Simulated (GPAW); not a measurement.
**Property calculation, with input and output: C3H2O2**

C3H2O2, SMILES C#CC(=O)O, computed with revPBE/real-space grid, dispersion D3(0), scalar-relativistic datasets (GPAW 26.7.0).

The geometry comes from this level: UFF from SMILES.

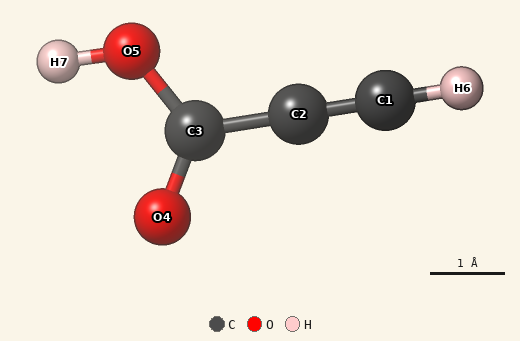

Figure 1. The input geometry (ball-and-stick view, seen on its broad side; atoms are numbered from 1 in the order of the input). Bond lengths as drawn: C–C 1.21 to 1.44 Å, C–H 1.06 Å, C–O 1.26 to 1.39 Å and H–O 1.01 Å.

Input (sp.py):
```python
import numpy as np
from ase import Atoms
from ase.calculators.mixing import SumCalculator
from ase.dft.wannier import Wannier
from ase.io import write
from ase.units import Debye
from dftd3.ase import DFTD3
from gpaw import GPAW
from rdkit import Chem
from rdkit.Chem import AllChem

# Set up the molecule
rd = Chem.AddHs(Chem.MolFromSmiles('C#CC(=O)O'))
AllChem.EmbedMolecule(rd, randomSeed=235)
AllChem.UFFOptimizeMolecule(rd)
atoms = Atoms([a.GetSymbol() for a in rd.GetAtoms()], positions=rd.GetConformer().GetPositions())
write('start.xyz', atoms)
atoms.set_cell([15.0, 15.0, 15.0])
atoms.center()

# Ground state
dft = GPAW(mode='fd', h=0.2, xc='revPBE', maxiter=120, symmetry='off', txt='-')
atoms.calc = SumCalculator([DFTD3(method='revPBE', damping='d3zero'), dft])

energy = atoms.get_potential_energy()
print(f'Energy = {energy:.5f} eV')
forces = atoms.get_forces()
print('Forces (eV/Ang)')
for symbol, f in zip(atoms.symbols, forces):
    print(f'{symbol:2} {f[0]:9.4f} {f[1]:9.4f} {f[2]:9.4f}')
dipole = dft.get_dipole_moment(atoms) / Debye
print(f'Dipole = {np.linalg.norm(dipole):.3f} D')
homo, lumo = dft.get_homo_lumo()
print(f'HOMO                    {homo:.3f} eV')
print(f'LUMO                    {lumo:.3f} eV')
print(f'Gap = {lumo - homo:.3f} eV')

wan = Wannier(13, dft, initialwannier='bloch')
wan.localize()
centres = wan.get_centers()
radii_w = wan.get_radii()
for c, r in zip(centres, radii_w):
    print(f'centre {c[0]:8.3f} {c[1]:8.3f} {c[2]:8.3f}  radius {r:6.3f}')
```

Machine: 1 thread of Arm Neoverse V1, 24 GiB of memory available, shared host.

Launch command:
```bash
python3 -u sp.py | tee sp.out
```

What the program printed:
```
__  _  _
 | _ |_)|_||  |
 |__||  | ||/\| - 26.7.0

units:  Angstrom and eV
cores:  1
OpenMP: False

Versions:
  Python: 3.12.14
  ASE:    3.29.0
  Numpy:  2.5.5
  Scipy:  1.18.1
  Libxc:  7.0.0

        _gpaw.cpython-312-aarch64-linux-gnu.so

Input parameters:
  mode=FD(),
  h=0.2,
  maxiter=120,
  symmetry=Symmetry(point_group=False, time_reversal=False),
  xc=XC(name='revPBE')

Diagonalizing LCAO Hamiltonian
Converting LCAO to fd mode
          .------------------------------------.
         /|                                    |
        / |                                    |
       /  |                                    |
      /   |                                    |
     /    |                                    |
    /     |                                    |
   /      |                                    |
  /       |                                    |
 *        |                                    |
 |        |                                    |
 |        |                                    |
 |        |                                    |
 |        |      H  C  C     O                 |
 |        |               CO  H                |
 |        |                                    |
 |        |                                    |
 |        |                                    |
 |        .------------------------------------.
 |       /                                    /
 |      /                                    /
 |     /                                    /
 |    /                                    /
 |   /                                    /
 |  /                                    /
 | /                                    /
 |/                                    /
 *------------------------------------*

Atoms  # Å, Bohr magnetons
|   | symbol |         x |        y |        z |    initial magnetic moments |
|---|--------|-----------|----------|----------|-----------------------------|
| 0 |      C |  5.862163 | 7.578794 | 7.792953 | ( 0.0000,  0.0000,  0.0000) |
| 1 |      C |  7.050221 | 7.574631 | 7.588801 | ( 0.0000,  0.0000,  0.0000) |
| 2 |      C |  8.464655 | 7.569164 | 7.345853 | ( 0.0000,  0.0000,  0.0000) |
| 3 |      O |  9.050591 | 8.637150 | 7.027816 | ( 0.0000,  0.0000,  0.0000) |
| 4 |      O |  9.182044 | 6.384025 | 7.462800 | ( 0.0000,  0.0000,  0.0000) |
| 5 |      H |  4.819135 | 7.582445 | 7.972184 | ( 0.0000,  0.0000,  0.0000) |
| 6 |      H | 10.180865 | 6.362850 | 7.294757 | ( 0.0000,  0.0000,  0.0000) |

Unit cell  # Å
| periodic |         x |         y |         z |   lengths |    angles |
|----------|-----------|-----------|-----------|-----------|-----------|
|       no | 15.000000 |  0.000000 |  0.000000 | 15.000000 | 90.000000 |
|       no |  0.000000 | 15.000000 |  0.000000 | 15.000000 | 90.000000 |
|       no |  0.000000 |  0.000000 | 15.000000 | 15.000000 | 90.000000 |

Number of symmetries: 1
Symmetry operations  # r_c * U_cc + t_c -> r_c
|   | kind |            matrix            |
|---|------|------------------------------|
| 0 |  E   |  1, 0, 0,  0, 1, 0,  0, 0, 1 |

BZ-sampling:
  Number of BZ points: 1
  Number of IBZ points: 1

  Monkhorst-Pack size: [1, 1, 1]
  Monkhorst-Pack shift: [0, 0, 0]

K-points  # in reciprocal-cell coordinates
|   |                                coordinates |     weight |
|---|--------------------------------------------|------------|
| 0 | (  0.00000000,   0.00000000,   0.00000000) | 1.00000000 |

Uniform wave function grid shape: (np.int64(75), np.int64(75), np.int64(75))
Spin-components: 1 (collinear spins)
Bands:           20
Projectors:      31
Spin-degeneracy: 2
Datatype:        float64

  Storage: CPU
  Wave functions: 67_500_000 bytes (67_500_000 per core)

Parallelization:
  kpt:    1
  domain: 1
  band:   1

Density:
  Valence electrons: 26.0
  Components: 1
  Grid points: [76 76 76]
  Charge: 0.0  # |e|

Potential:
  Grid points: [76 76 76]

species:
  C:
    name:    Carbon
    Z:       6.0
    valence: 4
    core:    2
    charge:  0.0  # [|e|]
    file:    C.revPBE.gz
    compensation charges:
      type: gauss
      rc: 0.20  # [Å]
      lmax: 2
    cutoffs:
      filter: 1.14  # [Å]
      core: 1.14  # [Å]
    projectors
    | kind |    occ | energy [eV] | rcut [Å] |
    |------|--------|-------------|----------|
    |   2s |  2.000 |     -13.783 |    0.635 |
    |   2p |  2.000 |      -5.237 |    0.635 |
    |    s |        |      13.429 |    0.635 |
    |    p |        |      21.974 |    0.635 |
    |    d |        |       0.000 |    0.635 |

    Using partial waves for C as LCAO basis

  O:
    name:    Oxygen
    Z:       8.0
    valence: 6
    core:    2
    charge:  0.0  # [|e|]
    file:    O.revPBE.gz
    compensation charges:
      type: gauss
      rc: 0.21  # [Å]
      lmax: 2
    cutoffs:
      filter: 1.17  # [Å]
      core: 0.83  # [Å]
    projectors
    | kind |    occ | energy [eV] | rcut [Å] |
    |------|--------|-------------|----------|
    |   2s |  2.000 |     -23.998 |    0.688 |
    |   2p |  4.000 |      -8.969 |    0.598 |
    |    s |        |       3.214 |    0.688 |
    |    p |        |      18.243 |    0.598 |
    |    d |        |       0.000 |    0.619 |

    Using partial waves for O as LCAO basis

  H:
    name:    Hydrogen
    Z:       1.0
    valence: 1
    core:    0
    charge:  0.0  # [|e|]
    file:    H.revPBE.gz
    compensation charges:
      type: gauss
      rc: 0.15  # [Å]
      lmax: 2
    cutoffs:
      filter: 0.85  # [Å]
      core: 0.53  # [Å]
    projectors
    | kind |    occ | energy [eV] | rcut [Å] |
    |------|--------|-------------|----------|
    |   1s |  1.000 |      -6.547 |    0.476 |
    |    s |        |      20.664 |    0.476 |
    |    p |        |       0.000 |    0.476 |

    Using partial waves for H as LCAO basis

Reference energy: -7197.015899  # eV

eigensolver:
  PPCG
  Converge bands: occupied
  niter=2

density mixing:
  MSR1-Mixer
  Pratt-step length: 0.05
  Maximum mixing coefficient: 0.75
  Old densities: 10
  SVD Regularization: 0.005
  Good broyden scale: 1.0
  Trust region scale: 1.0
  Backstep threshold: 4.0
  History deletion threshold: 6.0
  Fourier metric: weight=20.0, sigma=0.015

occupation numbers:
  # Zero width

FastPoissonSolver using
    Stencil: 6*3+1=19 point O(h^6) finite-difference Laplacian
    FFT axes: []
    FST axes: [np.int64(0), np.int64(1), np.int64(2)]

xc functional:
  name: revPBE with 2 nearest neighbor stencil
interpolation: tri-quintic # 5. degree polynomial

Initialization done in: 2.946 s

convergence criteria:
- Maximum [total energy] change in last 3 cyles: 0.0005 eV / valence electron
- Maximum integral of absolute [dens]ity change: 0.0001 electrons / valence electron
- Maximum integral of absolute [eigenst]ate change: 4e-08 eV^2 / valence electron
maximum number of iterations: 120

SCF iterations
|iter     |     time |      energy | eigst |  dens |
|---------|----------|-------------|-------|-------|
|iter:   1| 00:00:04 |  -49.025343 | +1.18 |       |
|iter:   2| 00:00:07 |  -48.315005 | -0.01 | -0.73 |
|iter:   3| 00:00:10 |  -44.890314 | +0.31 | -0.77 |
|iter:   4| 00:00:12 |  -44.875837 | -0.03 | -1.32 |
|iter:   5| 00:00:15 |  -44.828759 | -0.81 | -1.59 |
|iter:   6| 00:00:18 |  -44.829644 | -1.53 | -1.82 |
|iter:   7| 00:00:20 |  -44.828781c| -2.40 | -2.31 |
|iter:   8| 00:00:23 |  -44.828732c| -3.09 | -2.68 |
|iter:   9| 00:00:25 |  -44.828797c| -3.62 | -2.94 |
|iter:  10| 00:00:28 |  -44.828789c| -4.43 | -3.43 |
|iter:  11| 00:00:31 |  -44.828790c| -5.13 | -3.91 |
|iter:  12| 00:00:34 |  -44.828790c| -6.06 | -4.30c|
|iter:  13| 00:00:36 |  -44.828790c| -6.92 | -5.07c|
|iter:  14| 00:00:39 |  -44.828790c| -7.54c| -5.44c|

Converged in 14 steps
SCF loop duration: 36.322 s (2.594 s/step)
Energy contributions relative to reference atoms: (reference = -7197.015899)

Energy contributions:
  Kinetic:          42.504612
  Coulomb:         -49.946484
  Zero:              1.648190
  External:          0.000000
  Xc:              -39.035108
  Entropy:           0.000000
  Spinorbit:         0.000000
  ----------------------------
  Free energy:     -44.828790
  Extrapolated:    -44.828790

dipole moment: (-0.178844, -0.355504, 0.103035)  # |e|*Ang

Fermi level: -4.715
Eigenvalues  # (at kpt = [0.000, 0.000, 0.000])
| band index |      eig [eV] | occ [0-2] |
|------------|---------------|-----------|
|          0 |       -27.398 |     2.000 |
|        ... |               |           |
|          5 |       -13.333 |     2.000 |
|          6 |       -11.618 |     2.000 |
|          7 |       -11.065 |     2.000 |
|          8 |        -9.590 |     2.000 |
|          9 |        -8.131 |     2.000 |
|         10 |        -7.963 |     2.000 |
|         11 |        -7.598 |     2.000 |
|         12 |        -6.563 |     2.000 |
|         13 |        -2.867 |     0.000 |
|         14 |        -1.247 |     0.000 |
|         15 |        -0.649 |     0.000 |
|         16 |        -0.231 |     0.000 |
|         17 |         0.461 |     0.000 |
|         18 |         0.639 |     0.000 |
|         19 |         0.727 |     0.000 |

Gap: 3.696 eV
Transition (v -> c):
  (s=0, k=0, n=12, [0.00, 0.00, 0.00]) -> (s=0, k=0, n=13, [0.00, 0.00, 0.00])
No difference between direct/indirect transitions
vacuum-level: 0.000  # V
Energy = -44.92831 eV

Forces  # eV/Ang
|        x |        y |        z |
|----------|----------|----------|
| -0.26178 |  0.02717 |  0.03072 |  # C    0
|  0.94198 | -0.97303 |  0.03782 |  # C    1
|  3.40318 |  2.19231 | -1.04755 |  # C    2
| -1.24942 | -1.74262 |  0.57804 |  # O    3
| -0.61181 | -0.71999 |  0.28844 |  # O    4
| -0.50134 |  0.07034 |  0.07351 |  # H    5
| -1.76747 |  1.16538 |  0.07321 |  # H    6

Force computation time: 0.087  # s
Forces (eV/Ang)
C    -0.2497    0.0279    0.0285
C     0.9188   -0.9765    0.0425
C     3.4038    2.2018   -1.0496
O    -1.2306   -1.7280    0.5718
O    -0.5975   -0.7560    0.2933
H    -0.5175    0.0704    0.0763
H    -1.7739    1.1801    0.0713
Dipole = 1.974 D
HOMO                    -6.563 eV
LUMO                    -2.867 eV
Gap = 3.696 eV
centre    9.687    6.416    7.358  radius  0.707
centre    8.773    8.202    6.913  radius  0.809
centre    6.481    7.257    7.835  radius  0.953
centre    7.745    7.527    7.479  radius  0.764
centre    8.947    6.774    7.275  radius  0.729
centre    5.190    7.584    7.908  radius  0.779
centre    9.327    8.536    7.003  radius  0.798
centre    8.856    8.299    7.384  radius  0.810
centre    9.037    6.122    7.448  radius  0.720
centre    9.119    6.591    7.688  radius  0.839
centre    6.536    7.874    7.870  radius  0.985
centre    6.475    7.608    7.337  radius  1.017
centre    8.875    8.871    7.012  radius  0.744
```

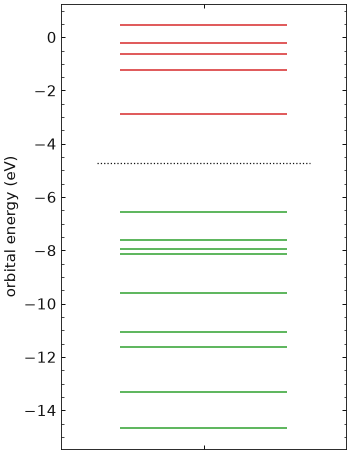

Figure 2. Orbital energies near the frontier; the dotted line parts filled from empty levels, and levels within 0.02 eV of each other stand side by side. Highest filled −6.56 eV, lowest empty −2.87 eV, 3.69 eV apart.

Results in brief:

| quantity | value |
| --- | --- |
| outcome | converged |
| energy relative to the program's reference atoms | −44.9283 eV |
| dispersion energy | −0.003657 hartree |
| largest force | 4.187 eV/Å |
| HOMO | −6.56 eV |
| LUMO | −2.87 eV |
| dipole moment | 1.97 D |
| wall time | 41 s |
| peak memory | 1.3 GiB |
